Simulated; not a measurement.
**CH5ClInN: geometry relaxation**

The run: geometry relaxation of CH5ClInN. Method and program: RKS PBE0-D4/def2-SVP.

The input holds or restrains some coordinates. It belongs to a series of runs on one base structure; here: pulled along the bonds that form and break, towards end B. Figures and captions count atoms from 1; the log counts them from 0 in places.

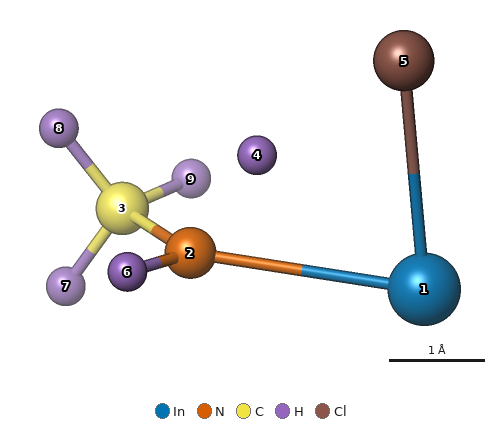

The structure as given in the input (ball-and-stick view, seen at a tilt; atoms are numbered from 1 in the order of the input). Sticks mark near contacts.

Input:
```yaml
crystal:
  periodic: [false, false, false]
  atoms:
    - { symbol: In, position_ang: [-2.4668, 0.322, -0.4489] }
    - { symbol: "N", position_ang: [-0.1, -0.4586, -0.4679] }
    - { symbol: C, position_ang: [0.7427, -0.5671, 0.7154] }
    - { symbol: H, position_ang: [-0.2564, 0.8371, -0.7242] }
    - { symbol: Cl, position_ang: [-1.179, 2.479, -0.909] }
    - { symbol: H, position_ang: [0.4067, -0.8058, -1.277] }
    - { symbol: H, position_ang: [0.899, -1.6234, 0.9588] }
    - { symbol: H, position_ang: [1.7214, -0.0901, 0.5946] }
    - { symbol: H, position_ang: [0.2324, -0.093, 1.5583] }
basis:
  gaussian: { orbitals: def2-SVP }
hamiltonian:
  xc: pbe0
  dispersion: d4
relax:
  f_tol: 0.15
  max_steps: 25
  restrain:
    - { distance: [3, 1], at: 1.02, k: 30.0 }
    - { distance: [0, 1], at: 3.43, k: 30.0 }
    - { distance: [0, 3], at: 3.03, k: 30.0 }
```

Run on 2 threads of Arm Neoverse N1, 16 GiB of memory available, shared host.

Launch command:
```bash
dft run input.yaml --threads 2 --pin off --max-ram 3072MiB --backend cpu --events-out ev --progress --plain --runs-dir out
```

What the program printed:
```
The last accepted step is kept in [file] (removed where the run ends without a failure and the disk answers)
Engine: dft, aarch64-unknown-linux-gnu
Functional definition: PBE0
  parameter a = 0.25
  parameter kappa = 0.804
  parameter beta = 0.06672455060314922
  exchange = (1 - a)*pbe_x(kappa = kappa, mu = beta*pi^2/3) + a*exact_x
  correlation = pbe_c(beta = beta)
1141 factors; integrals over basis functions are off by at most 4.9e-4 eV
mean field evaluation 1: about -20287.9543 eV, gradient 4.7e1 eV
mean field evaluation 2: about -20277.9655 eV, gradient 7.8e1 eV
mean field evaluation 4: about -20293.2107 eV, gradient 3.8e0 eV
mean field evaluation 8: about -20293.2779 eV, gradient 1.4e-1 eV
mean field evaluation 16: about -20293.2780 eV, gradient 1.9e-5 eV
mean field -20293.27798350 eV, -745.7642106157 hartree, gradient 1.9e-5 eV, S^2 0.000000; 0 other end points of the search recorded, 0 dependent functions left out
the calculation of the forces begins
reference -20293.27801360 eV, -745.7642117220 hartree; 28, 28 occupied and 69, 69 virtual orbitals, 1141 factors
relax step   1: F+E_penalty+E_count = -20293.44811607 eV  Δ(F+E_penalty+E_count) = +0.000e0 eV  max|allowed force component| = 4.289e0 eV/Å  E_restraint = 22.92893714 eV  max|allowed force component, restraints' pulls added| = 4.903e1 eV/Å  Δτ_max = 0.0000 Å  (27 SCF iters, accepted)
  distance H 3 - N 1 = 1.3300 Å
  distance In 0 - N 1 = 2.4923 Å
  distance In 0 - H 3 = 2.2863 Å
these checks for a lower state are left out or cut short: starts, cluster_reference, orbital_swaps, neighbouring_geometries, increment
1141 factors; integrals over basis functions are off by at most 4.4e-4 eV
mean field -20293.51007492 eV, -745.7727398181 hartree, gradient 2.3e-5 eV, S^2 0.000000; 0 other end points of the search recorded, 0 dependent functions left out
the calculation of the forces begins
reference -20293.51010507 eV, -745.7727409261 hartree; 28, 28 occupied and 69, 69 virtual orbitals, 1141 factors
relax step   2: F+E_penalty+E_count = -20293.69317310 eV  Δ(F+E_penalty+E_count) = -2.451e-1 eV  max|allowed force component| = 5.027e0 eV/Å  E_restraint = 11.10709824 eV  max|allowed force component, restraints' pulls added| = 3.280e1 eV/Å  Δτ_max = 0.1950 Å  (29 SCF iters, accepted)
  distance H 3 - N 1 = 1.2657 Å
  distance In 0 - N 1 = 2.7561 Å
  distance In 0 - H 3 = 2.5547 Å
these checks for a lower state are left out or cut short: starts, cluster_reference, orbital_swaps, neighbouring_geometries, increment
1141 factors; integrals over basis functions are off by at most 6.3e-4 eV
mean field -20293.71056061 eV, -745.7801075315 hartree, gradient 2.1e-5 eV, S^2 0.000000; 0 other end points of the search recorded, 0 dependent functions left out
the calculation of the forces begins
reference -20293.71059083 eV, -745.7801086421 hartree; 28, 28 occupied and 69, 69 virtual orbitals, 1141 factors
relax step   3: F+E_penalty+E_count = -20293.88877898 eV  Δ(F+E_penalty+E_count) = -1.956e-1 eV  max|allowed force component| = 3.962e0 eV/Å  E_restraint = 3.47527968 eV  max|allowed force component, restraints' pulls added| = 1.726e1 eV/Å  Δτ_max = 0.1949 Å  (28 SCF iters, accepted)
  distance H 3 - N 1 = 1.1434 Å
  distance In 0 - N 1 = 3.0196 Å
  distance In 0 - H 3 = 2.8109 Å
these checks for a lower state are left out or cut short: starts, cluster_reference, orbital_swaps, neighbouring_geometries, increment
1141 factors; integrals over basis functions are off by at most 7.3e-4 eV
mean field evaluation 32: about -20293.5748 eV, gradient 7.2e0 eV
mean field -20293.77699351 eV, -745.7825488953 hartree, gradient 1.2e-5 eV, S^2 0.000000; 0 other end points of the search recorded, 0 dependent functions left out
the calculation of the forces begins
reference -20293.77702379 eV, -745.7825500082 hartree; 28, 28 occupied and 69, 69 virtual orbitals, 1141 factors
relax step   4: F+E_penalty+E_count = -20293.94929815 eV  Δ(F+E_penalty+E_count) = -6.052e-2 eV  max|allowed force component| = 2.573e0 eV/Å  E_restraint = 0.37351666 eV  max|allowed force component, restraints' pulls added| = 3.498e0 eV/Å  Δτ_max = 0.1946 Å  (29 SCF iters, accepted)
  distance H 3 - N 1 = 1.0152 Å
  distance In 0 - N 1 = 3.2725 Å
  distance In 0 - H 3 = 3.0218 Å
these checks for a lower state are left out or cut short: starts, cluster_reference, orbital_swaps, neighbouring_geometries, increment
1141 factors; integrals over basis functions are off by at most 7.4e-4 eV
mean field -20294.05895255 eV, -745.7929106989 hartree, gradient 9.4e-6 eV, S^2 0.000000; 0 other end points of the search recorded, 0 dependent functions left out
the calculation of the forces begins
reference -20294.05898311 eV, -745.7929118222 hartree; 28, 28 occupied and 69, 69 virtual orbitals, 1141 factors
relax step   5: F+E_penalty+E_count = -20294.23090199 eV  Δ(F+E_penalty+E_count) = -2.816e-1 eV  max|allowed force component| = 1.068e0 eV/Å  E_restraint = 0.08908596 eV  max|allowed force component, restraints' pulls added| = 1.171e0 eV/Å  Δτ_max = 0.1998 Å  (29 SCF iters, accepted)
  distance H 3 - N 1 = 1.0195 Å
  distance In 0 - N 1 = 3.3540 Å
  distance In 0 - H 3 = 3.0428 Å
these checks for a lower state are left out or cut short: starts, cluster_reference, orbital_swaps, neighbouring_geometries, increment
1141 factors; integrals over basis functions are off by at most 7.5e-4 eV
mean field -20294.08047489 eV, -745.7937016304 hartree, gradient 1.1e-5 eV, S^2 0.000000; 0 other end points of the search recorded, 0 dependent functions left out
the calculation of the forces begins
reference -20294.08050569 eV, -745.7937027622 hartree; 28, 28 occupied and 69, 69 virtual orbitals, 1141 factors
relax step   6: F+E_penalty+E_count = -20294.24624529 eV  Δ(F+E_penalty+E_count) = -1.534e-2 eV  max|allowed force component| = 2.940e-1 eV/Å  E_restraint = 0.01861008 eV  max|allowed force component, restraints' pulls added| = 1.398e0 eV/Å  Δτ_max = 0.1979 Å  (30 SCF iters, accepted)
  distance H 3 - N 1 = 1.0208 Å
  distance In 0 - N 1 = 3.4434 Å
  distance In 0 - H 3 = 3.0626 Å
these checks for a lower state are left out or cut short: starts, cluster_reference, orbital_swaps, neighbouring_geometries, increment
1141 factors; integrals over basis functions are off by at most 7.6e-4 eV
mean field -20294.09636402 eV, -745.7942855453 hartree, gradient 1.1e-5 eV, S^2 0.000000; 0 other end points of the search recorded, 0 dependent functions left out
the calculation of the forces begins
reference -20294.09639477 eV, -745.7942866754 hartree; 28, 28 occupied and 69, 69 virtual orbitals, 1141 factors
relax step   7: F+E_penalty+E_count = -20294.26167748 eV  Δ(F+E_penalty+E_count) = -1.543e-2 eV  max|allowed force component| = 5.607e-1 eV/Å  E_restraint = 0.00467745 eV  max|allowed force component, restraints' pulls added| = 4.936e-1 eV/Å  Δτ_max = 0.1599 Å  (27 SCF iters, accepted)
  distance H 3 - N 1 = 1.0221 Å
  distance In 0 - N 1 = 3.4144 Å
  distance In 0 - H 3 = 3.0380 Å
these checks for a lower state are left out or cut short: starts, cluster_reference, orbital_swaps, neighbouring_geometries, increment
1141 factors; integrals over basis functions are off by at most 7.6e-4 eV
mean field evaluation 64: about -20294.1093 eV, gradient 2.9e-4 eV
mean field -20294.10926265 eV, -745.7947595610 hartree, gradient 8.7e-6 eV, S^2 0.000000; 0 other end points of the search recorded, 0 dependent functions left out
the calculation of the forces begins
reference -20294.10929333 eV, -745.7947606885 hartree; 28, 28 occupied and 69, 69 virtual orbitals, 1141 factors
relax step   8: F+E_penalty+E_count = -20294.27375936 eV  Δ(F+E_penalty+E_count) = -1.208e-2 eV  max|allowed force component| = 3.756e-1 eV/Å  E_restraint = 0.00564601 eV  max|allowed force component, restraints' pulls added| = 1.640e-1 eV/Å  Δτ_max = 0.0969 Å  (29 SCF iters, accepted)
  distance H 3 - N 1 = 1.0216 Å
  distance In 0 - N 1 = 3.4123 Å
  distance In 0 - H 3 = 3.0377 Å
these checks for a lower state are left out or cut short: starts, cluster_reference, orbital_swaps, neighbouring_geometries, increment
1141 factors; integrals over basis functions are off by at most 7.7e-4 eV
mean field -20294.11253932 eV, -745.7948799764 hartree, gradient 2.4e-5 eV, S^2 0.000000; 0 other end points of the search recorded, 0 dependent functions left out
the calculation of the forces begins
reference -20294.11257007 eV, -745.7948811066 hartree; 28, 28 occupied and 69, 69 virtual orbitals, 1141 factors
relax step   9: F+E_penalty+E_count = -20294.27601317 eV  Δ(F+E_penalty+E_count) = -2.254e-3 eV  max|allowed force component| = 4.678e-1 eV/Å  E_restraint = 0.00503814 eV  max|allowed force component, restraints' pulls added| = 7.099e-2 eV/Å  Δτ_max = 0.0575 Å  (28 SCF iters, accepted)
  distance H 3 - N 1 = 1.0206 Å
  distance In 0 - N 1 = 3.4139 Å
  distance In 0 - H 3 = 3.0388 Å
```

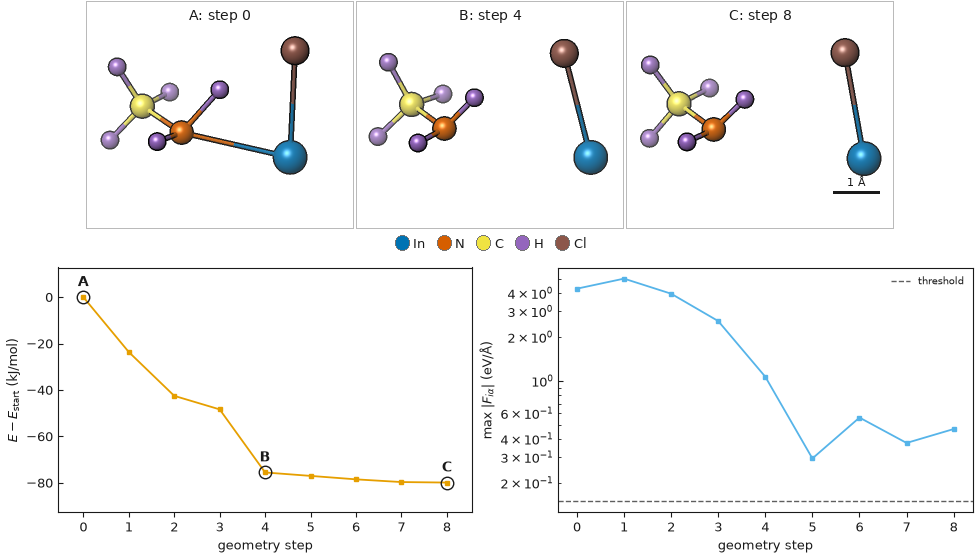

Frames of the restrained relaxation (ball-and-stick view, seen at a tilt) above the curves, on which the letters mark them (the first geometry is step 0 here and step 1 in the log).

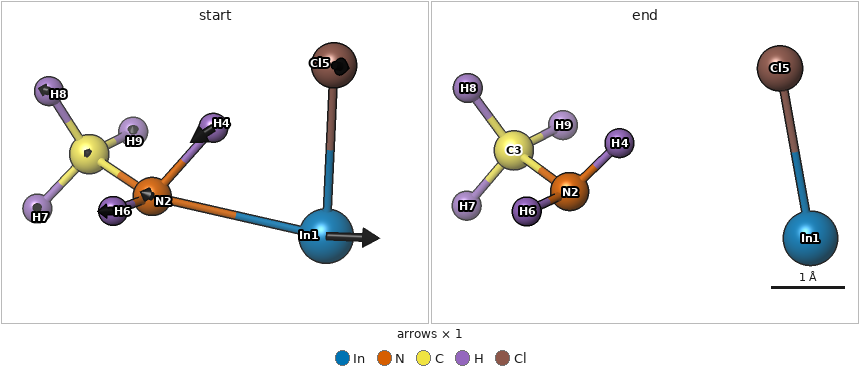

Before (left) and after (right) the restrained relaxation, at one scale (ball-and-stick view, seen at a tilt). The black arrows give the displacements, at true length. The atom that moves furthest after the best rigid fit is In1 (0.76 Å). Largest moves by element: In 0.76 Å, H 0.40 Å, Cl 0.33 Å, N 0.21 Å, C 0.09 Å. Among the contacts that change: In1–N2 2.492 → 3.414 Å, N2–H4 1.330 → 1.021 Å, In1–Cl5 2.554 → 2.474 Å, C3–H8 1.095 → 1.108 Å. New bonds form: N2–H4 (1.33 → 1.02 Å). Among the angles that change: H4–N2–H6 103.8° → 108.2°, C3–N2–H4 107.3° → 110.9°, C3–N2–H6 109.4° → 111.6°. Over 8 geometry steps the energy falls by 79.9 kJ/mol. The largest force component goes from 4.3 to 0.47 eV/Å. (Atoms are counted from 1 in the order of the input.)

```
1141 factors; integrals over basis functions are off by at most 7.7e-4 eV
mean field -20294.11253932 eV, -745.7948799764 hartree, gradient 2.4e-5 eV, S^2 0.000000; 1 other end points of the search recorded, 0 dependent functions left out
the calculation of the forces begins
reference -20294.11257007 eV, -745.7948811066 hartree; 28, 28 occupied and 69, 69 virtual orbitals, 1141 factors
Total energy: -20294.27604392 eV, -745.8008886598 hartree
Atom 0 at    -3.108622     0.680182    -0.583382 Å, force     0.243494    -0.139021     0.020649 eV/Å
Atom 1 at     0.102842    -0.477061    -0.537409 Å, force    -0.467833     0.088638     0.046049 eV/Å
Atom 2 at     0.842989    -0.556229     0.702670 Å, force    -0.022405     0.016482     0.015685 eV/Å
Atom 3 at    -0.082466     0.494685    -0.788468 Å, force     0.228035     0.072586    -0.038373 eV/Å
Atom 4 at    -1.457445     2.520193    -0.682331 Å, force    -0.010078    -0.027931    -0.005705 eV/Å
Atom 5 at     0.609181    -0.912434    -1.303424 Å, force    -0.006633     0.010482    -0.032669 eV/Å
Atom 6 at     0.930374    -1.603699     1.032340 Å, force     0.013166    -0.004789     0.004302 eV/Å
Atom 7 at     1.864616    -0.129149     0.666888 Å, force     0.024094    -0.010462     0.006309 eV/Å
Atom 8 at     0.298530    -0.016388     1.493217 Å, force    -0.001839    -0.005986    -0.016247 eV/Å
Dipole moment:    -0.159337    -0.474115    -0.022008 e Å
```

Trajectory as extended XYZ (Å, eV, eV/Å), 9 frames, from step=1 to step=9:
```
9
Properties=species:S:1:pos:R:3:forces:R:3 step=1 energy=-20293.44812
In   -2.4668    0.3220   -0.4489   -0.7477  -0.4991   0.1360
N    -0.1000   -0.4586   -0.4679   -0.4567   4.2891  -0.5865
C     0.7427   -0.5671    0.7154   -0.3948  -0.0740  -0.3330
H    -0.2564    0.8371   -0.7242    1.1612  -3.5699   0.5683
Cl   -1.1790    2.4790   -0.9090    0.2216  -0.0097  -0.0125
H     0.4067   -0.8058   -1.2770   -0.0934  -0.1090  -0.2835
H     0.8990   -1.6234    0.9588    0.0625  -0.2011   0.1737
H     1.7214   -0.0901    0.5946    0.2642   0.1182   0.0472
H     0.2324   -0.0930    1.5583   -0.0169   0.0555   0.2902
9
Properties=species:S:1:pos:R:3:forces:R:3 step=2 energy=-20293.69317
In   -2.6607    0.3383   -0.4375    0.5423   0.1463  -0.0722
N    -0.0145   -0.4309   -0.4786   -2.6331   5.0273  -0.2346
C     0.7487   -0.5678    0.7189    0.3277  -0.0823  -0.1327
H    -0.1649    0.8016   -0.7244    0.7937  -3.9191   0.6448
Cl   -1.1784    2.4760   -0.9086   -0.2982  -0.4256   0.1024
H     0.4143   -0.8100   -1.2850    0.7280  -0.6359  -1.0660
H     0.8992   -1.6249    0.9596    0.0752  -0.2316   0.1952
H     1.7241   -0.0897    0.5964    0.5203   0.0644   0.3891
H     0.2321   -0.0926    1.5593   -0.0561   0.0566   0.1740
9
Properties=species:S:1:pos:R:3:forces:R:3 step=3 energy=-20293.88878
In   -2.8528    0.3705   -0.4295    1.1539   0.6104  -0.1996
N     0.0720   -0.3775   -0.4915   -3.4939   3.9623  -0.5835
C     0.7578   -0.5670    0.7201    0.8859   0.0361   0.2510
H    -0.0803    0.7329   -0.7180    0.6348  -3.0855   0.5068
Cl   -1.1864    2.4679   -0.9064   -0.7505  -0.6290   0.1734
H     0.4260   -0.8178   -1.2990    0.8303  -0.7439  -1.0255
H     0.8995   -1.6269    0.9607    0.0146  -0.1802   0.0776
H     1.7324   -0.0898    0.6043    0.7672  -0.0026   0.7514
H     0.2318   -0.0922    1.5594   -0.0425   0.0324   0.0484
9
Properties=species:S:1:pos:R:3:forces:R:3 step=4 energy=-20293.94930
In   -3.0291    0.4527   -0.4338    1.3325   0.7673  -0.2379
N     0.1465   -0.3336   -0.5109   -2.5731  -0.2181  -0.6269
C     0.7838   -0.5614    0.7222    0.8109   0.1131   0.2218
H    -0.0262    0.6468   -0.7096    0.1843   0.2709  -0.2116
Cl   -1.2285    2.4440   -0.8985   -0.9942  -0.6308   0.1937
H     0.4506   -0.8360   -1.3269    0.4533  -0.1788  -0.0923
H     0.9014   -1.6282    0.9603    0.0037  -0.0541  -0.0384
H     1.7671   -0.0914    0.6413    0.7557  -0.0754   0.8702
H     0.2344   -0.0928    1.5561    0.0271   0.0060  -0.0786
9
Properties=species:S:1:pos:R:3:forces:R:3 step=5 energy=-20294.23090
In   -3.0593    0.6456   -0.4357    0.6014   0.0721  -0.0547
N     0.1089   -0.4483   -0.5591   -1.0679  -0.3071  -0.6163
C     0.7822   -0.5348    0.6980    0.2920   0.1286   0.1734
H    -0.0439    0.5240   -0.8248    0.1487   0.0477  -0.0413
Cl   -1.2513    2.3862   -0.7087   -0.4004   0.0242   0.0356
H     0.5876   -0.9213   -1.3243    0.0651   0.0363   0.2114
H     0.9835   -1.5796    0.9907   -0.0321   0.0717  -0.0627
H     1.7365    0.0162    0.6739    0.2903  -0.0474   0.3923
H     0.1558   -0.0878    1.4900    0.1029  -0.0262  -0.0377
9
Properties=species:S:1:pos:R:3:forces:R:3 step=6 energy=-20294.24624
In   -3.0643    0.7697   -0.4319    0.0680  -0.2755   0.0110
N     0.1092   -0.5572   -0.5886   -0.2940   0.1658   0.0410
C     0.7948   -0.5406    0.6881    0.0019   0.0261   0.1313
H    -0.0577    0.4049   -0.8859    0.0965   0.0705  -0.0462
Cl   -1.3735    2.5305   -0.6505    0.1346   0.0818  -0.0222
H     0.6887   -0.9865   -1.3058   -0.0193  -0.0479  -0.0241
H     1.0522   -1.5671    1.0095   -0.0700   0.1428  -0.0589
H     1.7263    0.0639    0.7066   -0.0349  -0.0974   0.0292
H     0.1243   -0.1175    1.4587    0.1171  -0.0663  -0.0611
9
Properties=species:S:1:pos:R:3:forces:R:3 step=7 energy=-20294.26168
In   -3.0847    0.6884   -0.4876    0.2747  -0.1168  -0.0032
N     0.1201   -0.4865   -0.5666   -0.5607   0.2278   0.1483
C     0.8170   -0.5421    0.7048    0.0650  -0.0662  -0.4936
H    -0.0729    0.4826   -0.8278    0.2482  -0.0109  -0.0839
Cl   -1.4124    2.5046   -0.7065   -0.0455  -0.0386   0.0022
H     0.6414   -0.9336   -1.3213   -0.0386   0.1171   0.1915
H     0.9347   -1.5849    1.0038    0.1344  -0.3273   0.1523
H     1.8133   -0.0701    0.7015    0.1948   0.0302   0.0362
H     0.2437   -0.0583    1.4999   -0.2723   0.1848   0.0502
9
Properties=species:S:1:pos:R:3:forces:R:3 step=8 energy=-20294.27376
In   -3.1061    0.6767   -0.5814    0.2205  -0.1619   0.0217
N     0.1027   -0.4837   -0.5490   -0.3756   0.0404  -0.0134
C     0.8372   -0.5501    0.6948   -0.1469   0.1640   0.1528
H    -0.0838    0.4839   -0.8187    0.2553   0.0500   0.0421
Cl   -1.4419    2.5026   -0.6299    0.0040   0.0050  -0.0095
H     0.6309   -0.9210   -1.2977   -0.0439  -0.0239  -0.1286
H     0.9104   -1.5904    1.0484    0.0183  -0.0217  -0.0214
H     1.8612   -0.1293    0.6642    0.0364  -0.0196  -0.0281
H     0.2893    0.0114    1.4694    0.0319  -0.0324  -0.0157
9
Properties=species:S:1:pos:R:3:forces:R:3 step=9 energy=-20294.27601
In   -3.1086    0.6802   -0.5834    0.2435  -0.1390   0.0206
N     0.1028   -0.4771   -0.5374   -0.4678   0.0886   0.0460
C     0.8430   -0.5562    0.7027   -0.0224   0.0165   0.0157
H    -0.0825    0.4947   -0.7885    0.2280   0.0726  -0.0384
Cl   -1.4574    2.5202   -0.6823   -0.0101  -0.0279  -0.0057
H     0.6092   -0.9124   -1.3034   -0.0066   0.0105  -0.0327
H     0.9304   -1.6037    1.0323    0.0132  -0.0048   0.0043
H     1.8646   -0.1291    0.6669    0.0241  -0.0105   0.0063
H     0.2985   -0.0164    1.4932   -0.0018  -0.0060  -0.0162
```

Summary:

```json
{"quantity": "outcome", "value": "converged under the restraints of the input"}
{"quantity": "total energy", "value": "−20294.2760 eV"}
{"quantity": "mean-field energy", "value": "−20294.1126 eV"}
{"quantity": "largest force (length of the vector) at the end, held atoms and coordinates included", "value": "0.478 eV/Å"}
{"quantity": "wall time", "value": "48 s (CPU time 91 s)"}
{"quantity": "peak memory", "value": "0.22 GiB"}
```
